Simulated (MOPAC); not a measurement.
**Run report: C2H7Ga, geometry relaxation (part 1 of 2)**

C2H7Ga, SMILES [H][Ga]([CH3])[CH3], computed with PM6-DH2, closed shell, dispersion DH2 (MOPAC 23.2.5).

The geometry comes from this level: GFN2-xTB.

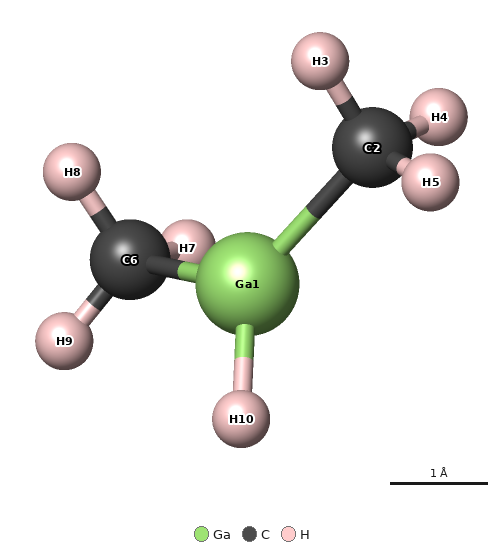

*The input geometry (ball-and-stick view, seen at a tilt; atoms are numbered from 1 in the order of the input). Sticks mark near contacts.*

Bond lengths as drawn: C–Ga 2.03 Å, C–H 1.09 Å and Ga–H 1.60 Å.

**Input (run.mop)**
```
CHARGE=0 GNORM=0.1 CYCLES=200 PM6-DH2 AUX(PRECISION=6) T=10M THREADS=1
PM6-DH2 optimise

Ga   0.000000  1    0.000000  1    0.000000  1     0   0   0
C    2.033984  1    0.000000  1    0.000000  1     1   0   0
H    1.094289  1  110.743500  1    0.000000  1     2   1   0
H    1.094539  1  110.622451  1  241.529946  1     2   1   3
H    1.093092  1  112.271021  1  120.752336  1     2   1   3
C    2.034415  1  124.089876  1   62.641345  1     1   2   3
H    1.094455  1  110.800714  1   64.531042  1     6   1   2
H    1.094569  1  110.603231  1  306.128950  1     6   1   2
H    1.093149  1  112.457334  1  185.235443  1     6   1   2
H    1.595377  1  118.015456  1  242.525201  1     1   2   3
```

**File mol.xyz**
```
10
PM6-DH2 optimise
Ga    -0.363300    -0.623210    -0.002500
C      1.669000    -0.705940    -0.000440
H      2.074310    -0.255610     0.910820
H      2.078590    -0.143180    -0.845160
H      2.041930    -1.731470    -0.064170
C     -1.434110     1.106580     0.003470
H     -1.263500     1.672480    -0.917660
H     -1.124190     1.748570     0.834060
H     -2.509410     0.931730     0.093650
H     -1.169320    -1.999970    -0.012070
```

Run on 1 thread of Intel Xeon (Granite Rapids), 64 GiB of memory available, shared host.

Launch command:
```bash
obabel mol.xyz -omopin -xk "CHARGE=0 GNORM=0.1 CYCLES=200 PM6-DH2 AUX(PRECISION=6) T=10M THREADS=1" -O run.mop
mopac run.mop
```

**Output**
```
MOPAC v23.2.5
PM6-DH2 CALCULATION RESULTS

 *  PM6-DH2    - CORRECT DISPERSION AND HYDROGEN BOND TERMS USING PM6-DH2
 *
 *
 *
 *                 CHARGE ON SYSTEM = 0
 *
 *
 *
 *  THREADS=1  - MULTI-THREADING NOT USED
 *  CYCLES=    - DO A MAXIMUM OF 200 STEPS
 *  GNORM      - EXIT WHEN GRADIENT NORM DROPS BELOW 0.100
 *  AUX        - OUTPUT AUXILIARY INFORMATION
CHARGE=0 GNORM=0.1 CYCLES=200 PM6-DH2 AUX(PRECISION=6) T=10M THREADS=1
 PM6-DH2 optimise

  ATOM    CHEMICAL      BOND LENGTH      BOND ANGLE     TWIST ANGLE
 NUMBER    SYMBOL       (ANGSTROMS)      (DEGREES)       (DEGREES)
   (I)                     NA:I           NB:NA:I       NC:NB:NA:I       NA    NB    NC
     1      Ga          0.00000000  *    0.0000000  *    0.0000000  *     0     0     0
     2       C          2.03398400  *    0.0000000  *    0.0000000  *     1     0     0
     3       H          1.09428900  *  110.7435000  *    0.0000000  *     2     1     0
     4       H          1.09453900  *  110.6224510  * -118.4700540  *     2     1     3
     5       H          1.09309200  *  112.2710210  *  120.7523360  *     2     1     3
     6       C          2.03441500  *  124.0898760  *   62.6413450  *     1     2     3
     7       H          1.09445500  *  110.8007140  *   64.5310420  *     6     1     2
     8       H          1.09456900  *  110.6032310  *  -53.8710500  *     6     1     2
     9       H          1.09314900  *  112.4573340  * -174.7645570  *     6     1     2
    10       H          1.59537700  *  118.0154560  * -117.4747990  *     1     2     3

          CARTESIAN COORDINATES

    NO.       ATOM           X           Y           Z

     1        Ga          0.0000      0.0000      0.0000
     2         C          2.0340      0.0000      0.0000
     3         H          2.4216      1.0234      0.0000
     4         H          2.4195     -0.4883     -0.9005
     5         H          2.4483     -0.5172      0.8693
     6         C         -1.1403      0.7743     -1.4964
     7         H         -0.9938      0.2151     -2.4257
     8         H         -0.8559      1.8114     -1.7001
     9         H         -2.2075      0.7559     -1.2603
    10         H         -0.7494     -0.6498      1.2496

           Empirical Formula: C2 H7 Ga  =    10 atoms

      MOLECULAR POINT GROUP   :   C2v

      RHF CALCULATION, NO. OF DOUBLY OCCUPIED LEVELS = 9

          Geometry optimization using EF

          *********************************************
          *                                           *
          *                 WARNING                   *
          *                                           *
          *********************************************

          Dispersion parameters missing for Gallium

          *********************************************
          *                                           *
          *              END OF WARNING               *
          *                                           *
          *********************************************

          DIAGONAL MATRIX USED AS START HESSIAN
```

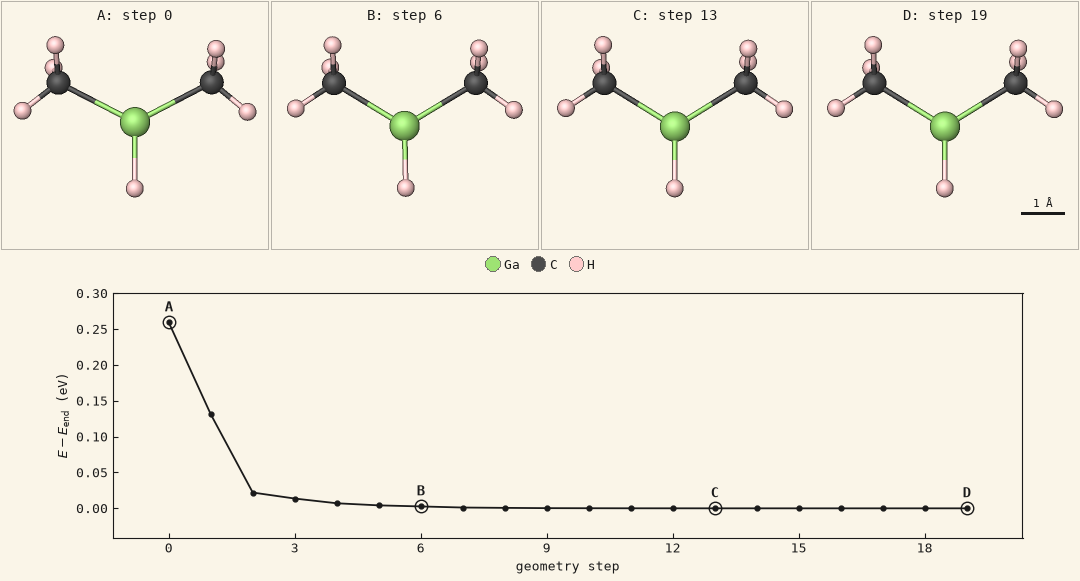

*Frames of the relaxation (ball-and-stick view, seen at a tilt) above the curves, on which the letters mark them (steps are counted from 0).*

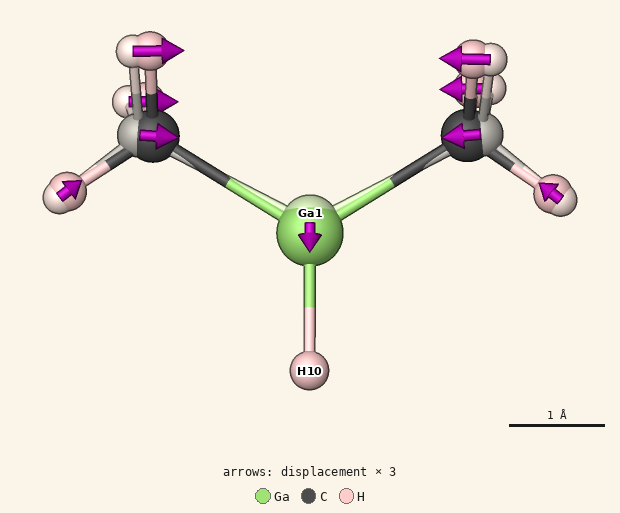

*Start (faint) and end (solid) with the displacements as pink arrows, magnified 3 times (ball-and-stick view, seen at a tilt). The two geometries are laid on each other by the best rigid fit.*

The largest moves after the best rigid fit, 0.18 Å, are those of H3 and H8. By element the largest moves are H 0.18 Å, C 0.14 Å, Ga 0.11 Å. Among the contacts that change: Ga1–H10 1.595 → 1.484 Å, Ga1–C2 2.034 → 1.960 Å, C2–H3 1.094 → 1.101 Å. Among the angles that change: C2–Ga1–C6 124.1° → 115.3°, C2–Ga1–H10 118.0° → 122.4°. Over 19 geometry steps the energy falls by 0.259 eV. (Atoms are counted from 1 in the order of the input.)

```
 CYCLE:     1 TIME:   0.004 TIME LEFT: 10.00M  GRAD.:    65.371 HEAT:  7.682839
 CYCLE:     2 TIME:   0.000 TIME LEFT: 10.00M  GRAD.:    46.393 HEAT:  4.727532
 CYCLE:     3 TIME:   0.004 TIME LEFT: 10.00M  GRAD.:    15.401 HEAT:  2.210199
 CYCLE:     4 TIME:   0.000 TIME LEFT: 10.00M  GRAD.:     8.837 HEAT:  2.016950
 CYCLE:     5 TIME:   0.004 TIME LEFT: 10.00M  GRAD.:     4.733 HEAT:  1.864993
 CYCLE:     6 TIME:   0.000 TIME LEFT: 10.00M  GRAD.:     5.243 HEAT:  1.797453
 CYCLE:     7 TIME:   0.004 TIME LEFT: 10.00M  GRAD.:     5.024 HEAT:  1.763252
 CYCLE:     8 TIME:   0.000 TIME LEFT: 10.00M  GRAD.:     3.109 HEAT:  1.728024
 CYCLE:     9 TIME:   0.004 TIME LEFT: 10.00M  GRAD.:     2.051 HEAT:  1.717057
 CYCLE:    10 TIME:   0.000 TIME LEFT: 10.00M  GRAD.:     1.550 HEAT:  1.708115
 CYCLE:    11 TIME:   0.000 TIME LEFT: 10.00M  GRAD.:     0.925 HEAT:  1.705499
 CYCLE:    12 TIME:   0.004 TIME LEFT: 10.00M  GRAD.:     0.792 HEAT:  1.703476
 CYCLE:    13 TIME:   0.000 TIME LEFT: 10.00M  GRAD.:     0.737 HEAT:  1.702918
 CYCLE:    14 TIME:   0.004 TIME LEFT: 10.00M  GRAD.:     0.396 HEAT:  1.702270
 CYCLE:    15 TIME:   0.000 TIME LEFT: 10.00M  GRAD.:     0.272 HEAT:  1.702115
 CYCLE:    16 TIME:   0.004 TIME LEFT: 10.00M  GRAD.:     0.164 HEAT:  1.702029
 CYCLE:    17 TIME:   0.000 TIME LEFT: 10.00M  GRAD.:     0.127 HEAT:  1.701998
 CYCLE:    18 TIME:   0.000 TIME LEFT: 10.00M  GRAD.:     0.117 HEAT:  1.701986
 CYCLE:    19 TIME:   0.004 TIME LEFT: 10.00M  GRAD.:     0.107 HEAT:  1.701963
 CYCLE:    20 TIME:   0.000 TIME LEFT: 10.00M  GRAD.:     0.092 HEAT:  1.701952

     GRADIENT =  0.09173 IS LESS THAN CUTOFF =  0.10000

 -------------------------------------------------------------------------------
 CHARGE=0 GNORM=0.1 CYCLES=200 PM6-DH2 AUX(PRECISION=6) T=10M THREADS=1
 PM6-DH2 optimise

     GEOMETRY OPTIMISED USING EIGENVECTOR FOLLOWING (EF).
     SCF FIELD WAS ACHIEVED

                              PM6-DH2 CALCULATION

          FINAL HEAT OF FORMATION =          1.70195 KCAL/MOL =       7.12097 KJ/MOL

          COSMO AREA              =        109.58 SQUARE ANGSTROMS
          COSMO VOLUME            =         93.31 CUBIC ANGSTROMS

          GRADIENT NORM           =          0.09173          =       0.02901 PER ATOM
          IONIZATION POTENTIAL    =         10.834033 EV
          HOMO LUMO ENERGIES (EV) =        -10.834  0.167
          NO. OF FILLED LEVELS    =          9
          MOLECULAR WEIGHT        =        100.8123         POINT GROUP:  C2v

          MOLECULAR DIMENSIONS (Angstroms)

            Atom       Atom       Distance
            H     9    H     5     5.11640
            H    10    H     8     3.35509
            H     7    H     3     1.87517

          SCF CALCULATIONS        =         21

          WALL-CLOCK TIME         =      0.043 SECONDS
          COMPUTATION TIME        =      0.021 SECONDS

  ATOM    CHEMICAL      BOND LENGTH      BOND ANGLE     TWIST ANGLE
 NUMBER    SYMBOL       (ANGSTROMS)      (DEGREES)       (DEGREES)
   (I)                     NA:I           NB:NA:I       NC:NB:NA:I       NA    NB    NC
     1      Ga          0.07083148  *    0.0370448  *    0.0384934  *     0     0     0
     2       C          1.95996999  *    1.3887946  *   -5.0134518  *     1     0     0
     3       H          1.10108816  *  111.1296405  *    0.2715491  *     2     1     0
     4       H          1.10065138  *  111.4059086  * -118.3582766  *     2     1     3
     5       H          1.09757655  *  113.0146419  *  120.6861322  *     2     1     3
     6       C          1.96001021  *  115.2683825  *   62.0990105  *     1     2     3
     7       H          1.10126098  *  110.9803513  *   64.9437047  *     6     1     2
     8       H          1.10042010  *  111.5807282  *  -53.4393240  *     6     1     2
     9       H          1.09758322  *  113.0090315  * -174.5424868  *     6     1     2
    10       H          1.48407000  *  122.3967145  * -118.0247154  *     1     2     3

                             CARTESIAN COORDINATES

   1   Ga        0.070831476     0.037044819     0.038493445
   2    C        2.030801469     0.037044819     0.038493445
   3    H        2.427721069     1.064103715     0.038493445
   4    H        2.432509282    -0.449683349    -0.863260394
   5    H        2.459916966    -0.478502991     0.907253840
   6    C       -0.765816323     0.866464826    -1.527942935
   7    H       -0.540322272     0.297100786    -2.443231283
   8    H       -0.387366829     1.885879765    -1.696743285
   9    H       -1.858404952     0.932046326    -1.446468512
  10    H       -0.724301144    -0.551721267     1.144650030

           Empirical Formula: C2 H7 Ga  =    10 atoms

      MOLECULAR POINT GROUP   :   C2v

                  EIGENVALUES
 -24.59897 -24.18336 -17.06284 -13.94957 -13.71170 -13.43358 -13.21234 -11.26499
 -10.83403   0.16708   2.48835   3.59659   4.78119   5.91351   5.92792   6.01066
   6.03838   6.90944   6.96734

              NET ATOMIC CHARGES AND DIPOLE CONTRIBUTIONS
```
